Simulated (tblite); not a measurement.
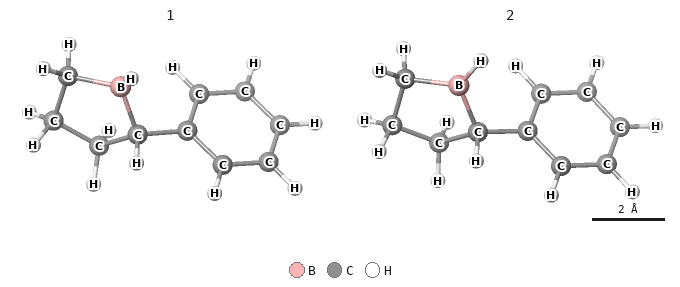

Two geometries of C$_{10}$H$_{13}$B, drawn at one scale. One is the start of a relaxation, the other its converged end. A ball-and-stick model, seen at a tilt.

The calculation used GFN2-xTB geometry optimisation, gas phase in tblite. 

**Which one is relaxed?**

Structure 2 is the relaxed one. An H atom moves most after the best rigid fit: 0.71 Å. By element the largest moves are H 0.71 Å, C 0.15 Å, B 0.06 Å. Some distances before and after: C–H 1.116 → 1.090 Å, C–C 1.412 → 1.389 Å, C–C 1.526 → 1.547 Å, C–C 1.397 → 1.382 Å. Among the angles between lasting bonds that change: C–B–H 119.3° → 127.1°, C–B–H 120.2° → 126.1°, B–C–C 112.8° → 117.6°. After 91 geometry steps the energy has fallen by 43.0 kJ/mol. The run took 0.76 s on 1 thread of Arm Neoverse V2 (shared host).
